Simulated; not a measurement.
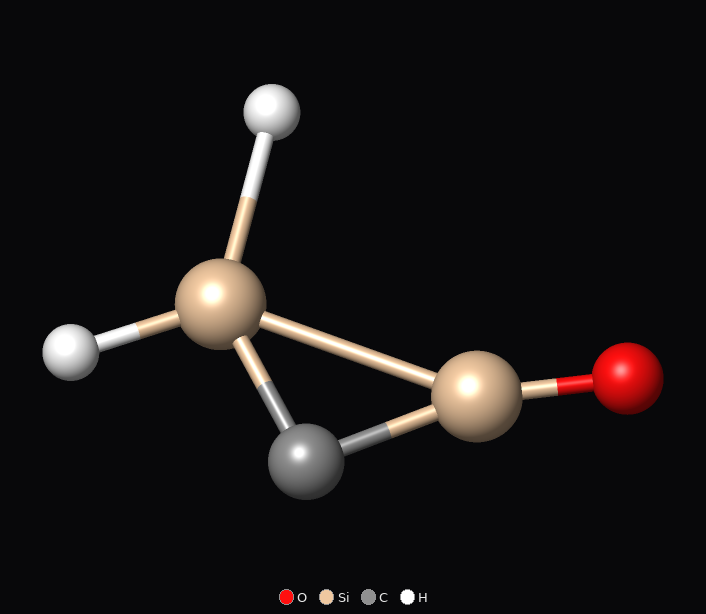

The structure as it stands in the input.

Input:

```yaml
crystal:
  periodic: [false, false, false]
  atoms:
    - {symbol: O, position_ang: [0.549825, -2.150824, 0.218624]}
    - {symbol: Si, position_ang: [0.295621, -1.085245, 0.433269]}
    - {symbol: C, position_ang: [0.035090, 0.101171, 1.040813]}
    - {symbol: Si, position_ang: [-0.207704, 0.787683, -0.192154]}
    - {symbol: H, position_ang: [-0.233874, 0.513807, -1.768986]}
    - {symbol: H, position_ang: [-0.438957, 1.833410, 0.268434]}
basis:
  gaussian: {orbitals: def2-SVP}
hamiltonian: {xc: pbe, dispersion: d4}
relax: {f_tol: 0.03, max_steps: 250}
```

Command:

```sh
dft run in.yaml --threads 2 --pin off --events-out ev --progress --plain --max-ram 4352MiB
```

Output (its end):

```
809 factors; their error is unknown
mean field -18849.78368015 eV, -692.7167734034 hartree, gradient 1.8e-5 eV, S^2 0.000000; 1 other end points of the search recorded, 0 dependent functions left out
the calculation of the forces begins
reference -18849.78371131 eV, -692.7167745482 hartree; 22, 22 occupied and 52, 52 virtual orbitals, 809 factors
Total energy: -18849.94274073 eV, -692.7226187717 hartree
Atom 0 at     0.799356    -3.092834     0.444561 Å, force    -0.003519     0.011391     0.013393 eV/Å
Atom 1 at     0.425686    -1.593379     0.508891 Å, force     0.002133    -0.004573    -0.013439 eV/Å
Atom 2 at     0.051881     0.015924     0.993656 Å, force     0.002295    -0.008133     0.005072 eV/Å
Atom 3 at    -0.301323     1.144288    -0.269189 Å, force    -0.002798     0.011242    -0.013027 eV/Å
Atom 4 at    -0.345409     0.961158    -1.763534 Å, force    -0.000396     0.000675    -0.002396 eV/Å
Atom 5 at    -0.630189     2.564846     0.085614 Å, force     0.002285    -0.010602     0.010397 eV/Å
Dipole moment:    -0.172621     0.598601    -0.382881 e Å
```

The run behind this (6 atoms in its input) took 15 s on 2 threads of Arm Neoverse V2. The host was shared, and the program was a development build.
